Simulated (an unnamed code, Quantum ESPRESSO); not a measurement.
# 2H-WSe2 on blue phosphorene, AA stacking: the dipole at a withheld member of a series

Method. Quantum ESPRESSO 7.5, PBE, GBRV ultrasoft. Cell and atoms are relaxed without a field with a D3(BJ) correction and then held. Sawtooth field with dipole correction, 17 Å of vacuum in the starting cell, Fermi-Dirac smearing of 0.002 Ry; bands along a path at each field. The series steps the field along the normal.

```
field along the normal  dipole (e Å)
                 0 V/Å        0.0003
              0.05 V/Å        0.0246
               0.1 V/Å        0.0490
               0.2 V/Å        0.0976
               0.3 V/Å        0.1463
```

To predict: What is the dipole at 0.4 V/Å?

**Fit.** The rows at 0.2 V/Å and 0.3 V/Å give a slope of (0.1463 − (0.0976))/(0.3 − (0.2)) = 0.487, so a straight line gives 0.1950 e Å. A parabola through these and the row at 0.1 V/Å gives 0.1951 e Å.

**The withheld run.** 0.1954 e Å. The line misses by −0.0004 and the parabola by −0.0003 e Å. Both misses are under 5 % of the step from the nearer row.

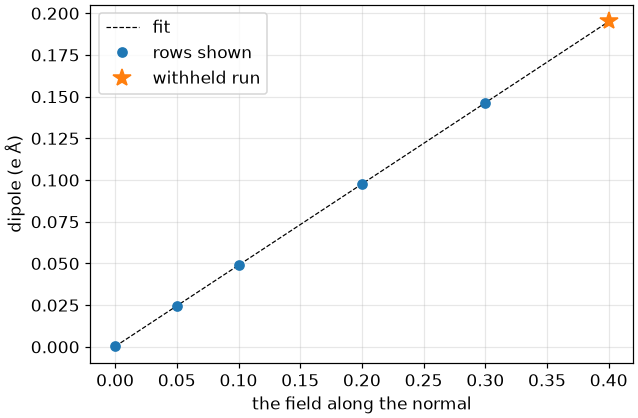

The rows shown, the fit and the withheld run.

**Limits.** Ions are held; semilocal gaps are too small; in strong fields empty levels can belong to the vacuum; one stacking. The layers share one strained lattice. Members without a usable value, or on the other side of zero field or charge, are not listed.

Measured cost of this study's runs, whether or not they are used above (PBE, P2WSe2, 5 atoms), all on 4 MPI ranks of Arm Neoverse V1, shared host:

| program | run | k-mesh | cutoff | runs | wall time |
| --- | --- | --- | --- | --- | --- |
| Quantum ESPRESSO's pw.x | SCF | 12×12×1 | 40 Ry | 11 | 82 s to 2.7 min each |
| Quantum ESPRESSO's pp.x | post-processing | – | – | 11 | 1.3 s each |
| Quantum ESPRESSO's pw.x | bands at fixed density | – | 40 Ry | 11 | 41 to 45 s each |

Each time is that of one step. Some steps read the files of earlier runs, which need not all be listed here.

[Logs are printed without paths, hosts, clocks, repeated set-up lines and the standing remarks that a program may print on its own settings, such as how far it seeks lower states.]
